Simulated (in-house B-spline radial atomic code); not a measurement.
**Pt⁷³⁺: excited configurations in jj coupling**

How much energy does it take to promote electrons of Pt⁷³⁺ to other shells? Each configuration is solved by itself and compared with the reference.

Method: Dirac-Hartree-Fock, average of configuration, Fermi nucleus, basis-set limit. Code: in-house B-spline radial atomic code version 1.

### 1 The atom as given

- element: platinum (Z = 78)
- charge: +73
- electrons: 5
- configuration: 1s2 2s2 2p-1
- Hamiltonian: Dirac-Coulomb
- nucleus: Fermi, rms radius 5.427 fm

In configurations, a minus sign after the shell means j = l − 1/2 and a plus sign j = l + 1/2; the count of electrons follows.

Input settings:

```ini
Z = 78
electrons = 5.0
configuration = 1s2 2s2 2p-1
hamiltonian = dirac
method = hf
spin_polarised = False
nucleus = fermi
rms_radius = 5.427
mass_number = 195
atomic_mass = 194.964794325
speed_of_light = 137.035999084
```

The reference is known from an earlier run: -9024.033112 hartree in all. Up to eight levels, counted from the top:

| orbital | occupation | energy (eV) | <r> (bohr) |
| --- | --- | --- | --- |
| 1s1/2 | 2 | -87729.4 | 0.01708 |
| 2s1/2 | 2 | -21535.4 | 0.06909 |
| 2p1/2 | 1 | -21322.6 | 0.05647 |

### 2 Run with 1s2 2s2 4p-1

The settings differ from step 1 so:

```diff
@@ -2,3 +2,3 @@
 electrons = 5.0
-configuration = 1s2 2s2 2p-1
+configuration = 1s2 2s2 4p-1
 hamiltonian = dirac
```

Results of the run (chosen fields of its result record, rounded):

```text
status: converged
iterations: 6
energy [hartree]: {"total": -8425.7224113, "kinetic": 10286.9175035, "nuclear": -18872.1965053, "coulomb": 233.413288959, "exact_exchange": -73.856698473}
breit [hartree]: {"gaunt": 8.915307, "retardation": -0.2218203, "frequency_dependence": 0.02404614}
qed [hartree]: {"self_energy": 15.86993, "uehling": -3.301358, "wichmann_kroll": 0.1411104}
recoil [hartree]: 0.02342825
total_with_corrections [hartree]: -8404.27176508
orbitals [hartree, bohr; first row names the columns]:
  - ["name", "occ", "eps", "<r>"]
  - ["1s1/2", 2.0, -3240.4403, 0.017069]
  - ["2s1/2", 2.0, -800.02139, 0.068802]
  - ["4p1/2", 1.0, -185.24237, 0.28475]
sum_r [bohr^k]: {"-1": 241.9917, "1": 0.4564886, "2": 0.1045714}
energy_minus_base [hartree]: 598.310701
energy_minus_base_with_corrections [hartree]: 596.966067
```

Run time: 0.12 s. Hardware: 1 thread, shared host.

energy_minus_base is the energy less that of the reference run.

### 3 Configuration 1s2 2s2 4s1

The settings differ from step 2 so:

```diff
@@ -2,3 +2,3 @@
 electrons = 5.0
-configuration = 1s2 2s2 4p-1
+configuration = 1s2 2s2 4s1
 hamiltonian = dirac
```

From the record:

```text
status: converged
iterations: 6
energy [hartree]: {"total": -8427.1875979, "kinetic": 10289.2251233, "nuclear": -18874.5677845, "coulomb": 232.26573071, "exact_exchange": -74.1106673975}
breit [hartree]: {"gaunt": 8.818537, "retardation": -0.2103042, "frequency_dependence": 0.02309233}
qed [hartree]: {"self_energy": 15.98979, "uehling": -3.323973, "wichmann_kroll": 0.1420161}
recoil [hartree]: 0.0237119
total_with_corrections [hartree]: -8405.72472355
orbitals [hartree, bohr; first row names the columns]:
  - ["name", "occ", "eps", "<r>"]
  - ["1s1/2", 2.0, -3240.8508, 0.017068]
  - ["2s1/2", 2.0, -800.31178, 0.068785]
  - ["4s1/2", 1.0, -186.70728, 0.29599]
sum_r [bohr^k]: {"-1": 242.0224, "1": 0.4676928, "2": 0.1110838}
energy_minus_base [hartree]: 596.845514
energy_minus_base_with_corrections [hartree]: 595.513108
```

Wall time 0.08 s (1 thread, shared host).

### 4 1s2 2s2 5f-1

The settings differ from step 3 so:

```diff
@@ -2,3 +2,3 @@
 electrons = 5.0
-configuration = 1s2 2s2 4s1
+configuration = 1s2 2s2 5f-1
 hamiltonian = dirac
```

From the record:

```text
status: converged
iterations: 6
energy [hartree]: {"total": -8351.23701288, "kinetic": 10185.2626757, "nuclear": -18689.023561, "coulomb": 226.200215657, "exact_exchange": -73.6763432459}
breit [hartree]: {"gaunt": 8.716207, "retardation": -0.1940065, "frequency_dependence": 0.02149907}
qed [hartree]: {"self_energy": 15.85658, "uehling": -3.298626, "wichmann_kroll": 0.1409678}
recoil [hartree]: 0.0234982
total_with_corrections [hartree]: -8329.9708973
orbitals [hartree, bohr; first row names the columns]:
  - ["name", "occ", "eps", "<r>"]
  - ["1s1/2", 2.0, -3242.5401, 0.017068]
  - ["2s1/2", 2.0, -801.43816, 0.068776]
  - ["5f5/2", 1.0, -110.75663, 0.41883]
sum_r [bohr^k]: {"-1": 239.6433, "1": 0.5905167, "2": 0.2114128}
energy_minus_base [hartree]: 672.796099
energy_minus_base_with_corrections [hartree]: 671.266934
```

Wall time 0.13 s (1 thread, shared host).

### 5 Run with 1s2 2s2 6g+1

The settings differ from step 4 so:

```diff
@@ -2,3 +2,3 @@
 electrons = 5.0
-configuration = 1s2 2s2 5f-1
+configuration = 1s2 2s2 6g+1
 hamiltonian = dirac
```

From the record:

```text
status: converged
iterations: 6
energy [hartree]: {"total": -8316.81643169, "kinetic": 10149.0051889, "nuclear": -18614.5634694, "coulomb": 222.402708735, "exact_exchange": -73.6608599405}
breit [hartree]: {"gaunt": 8.713563, "retardation": -0.1936404, "frequency_dependence": 0.0214305}
qed [hartree]: {"self_energy": 15.85764, "uehling": -3.298668, "wichmann_kroll": 0.1409695}
recoil [hartree]: 0.02340134
total_with_corrections [hartree]: -8295.55173806
orbitals [hartree, bohr; first row names the columns]:
  - ["name", "occ", "eps", "<r>"]
  - ["1s1/2", 2.0, -3243.4958, 0.017068]
  - ["2s1/2", 2.0, -802.37344, 0.068772]
  - ["6g9/2", 1.0, -76.336043, 0.59111]
sum_r [bohr^k]: {"-1": 238.6886, "1": 0.7627895, "2": 0.4054766}
energy_minus_base [hartree]: 707.21668
energy_minus_base_with_corrections [hartree]: 705.686094
```

It took 0.14 s on 1 thread, shared host.

### 6 Configuration 1s2 2s2 4f+1

The settings differ from step 5 so:

```diff
@@ -2,3 +2,3 @@
 electrons = 5.0
-configuration = 1s2 2s2 6g+1
+configuration = 1s2 2s2 4f+1
 hamiltonian = dirac
```

From the record:

```text
status: converged
iterations: 6
energy [hartree]: {"total": -8412.4505551, "kinetic": 10245.6135023, "nuclear": -18817.1479817, "coulomb": 232.768928113, "exact_exchange": -73.685003824}
breit [hartree]: {"gaunt": 8.714889, "retardation": -0.1941831, "frequency_dependence": 0.02146498}
qed [hartree]: {"self_energy": 15.85841, "uehling": -3.298609, "wichmann_kroll": 0.140967}
recoil [hartree]: 0.02367043
total_with_corrections [hartree]: -8391.18394971
orbitals [hartree, bohr; first row names the columns]:
  - ["name", "occ", "eps", "<r>"]
  - ["1s1/2", 2.0, -3240.897, 0.017068]
  - ["2s1/2", 2.0, -799.80124, 0.068778]
  - ["4f7/2", 1.0, -171.97018, 0.24109]
sum_r [bohr^k]: {"-1": 241.2859, "1": 0.4127839, "2": 0.07671895}
energy_minus_base [hartree]: 611.582557
energy_minus_base_with_corrections [hartree]: 610.053882
```

Wall time 0.13 s (1 thread, shared host).

### 7 1s2 2s2 2p+1

The settings differ from step 6 so:

```diff
@@ -2,3 +2,3 @@
 electrons = 5.0
-configuration = 1s2 2s2 4f+1
+configuration = 1s2 2s2 2p+1
 hamiltonian = dirac
```

From the record:

```text
status: converged
iterations: 6
energy [hartree]: {"total": -8954.48541184, "kinetic": 10810.8511735, "nuclear": -19967.2427093, "coulomb": 279.119371308, "exact_exchange": -77.2132473069}
breit [hartree]: {"gaunt": 9.608961, "retardation": -0.4181853, "frequency_dependence": -0.07826421}
qed [hartree]: {"self_energy": 15.97169, "uehling": -3.294946, "wichmann_kroll": 0.1408697}
recoil [hartree]: 0.02383805
total_with_corrections [hartree]: -8932.53145232
orbitals [hartree, bohr; first row names the columns]:
  - ["name", "occ", "eps", "<r>"]
  - ["1s1/2", 2.0, -3227.0616, 0.017077]
  - ["2s1/2", 2.0, -792.21234, 0.069043]
  - ["2p3/2", 1.0, -714.03135, 0.064107]
sum_r [bohr^k]: {"-1": 256.0306, "1": 0.2363474, "2": 0.01712868}
energy_minus_base [hartree]: 69.5477003
energy_minus_base_with_corrections [hartree]: 68.7063793
```

Run time: 0.18 s. Hardware: 1 thread, shared host.

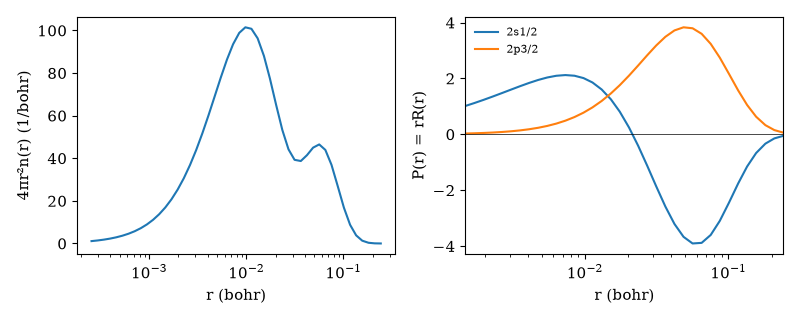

Radial density (left) and the radial functions of 2s1/2, 2p3/2 (right).

On the record's full grid the radial density has clear maxima near r = 0.0098, 0.056 bohr.

X-ray form factor of the spherical density:

| sinθ/λ (1/Å) | f (electrons) |
| --- | --- |
| 0 | 5.000 |
| 0.1 | 4.999 |
| 0.2 | 4.995 |
| 0.3 | 4.989 |
| 0.4 | 4.980 |
| 0.6 | 4.955 |
| 0.8 | 4.920 |
| 1 | 4.876 |
| 1.4 | 4.762 |
| 1.8 | 4.617 |
| 2.5 | 4.303 |
| 4 | 3.506 |
| 6 | 2.541 |

### 8 The excitation energies

| net move | configuration | energy above the reference (eV) | with Breit, QED, recoil (eV) | largest <r> (bohr) |
| --- | --- | --- | --- | --- |
| 2p1/2 → 2p3/2 | 1s2 2s2 2p+1 | 1892.49 | 1869.60 | 0.0690 |
| 2p1/2 → 4s | 1s2 2s2 4s1 | 16241.0 | 16204.7 | 0.296 |
| 2p1/2 → 4p1/2 | 1s2 2s2 4p-1 | 16280.9 | 16244.3 | 0.285 |
| 2p1/2 → 4f7/2 | 1s2 2s2 4f+1 | 16642.0 | 16600.4 | 0.241 |
| 2p1/2 → 5f5/2 | 1s2 2s2 5f-1 | 18307.7 | 18266.1 | 0.419 |
| 2p1/2 → 6g9/2 | 1s2 2s2 6g+1 | 19244.3 | 19202.7 | 0.591 |

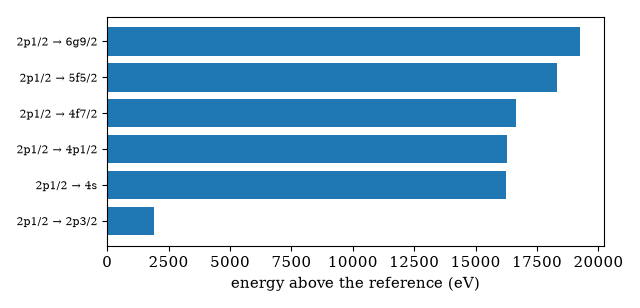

Energy of each configuration above the reference.

**Reading.** At the bottom stands 2p1/2 → 2p3/2 (1892.49 eV), at the top 2p1/2 → 6g9/2 (19244.3 eV). These are averages over configurations, without correlation, not spectroscopic levels.
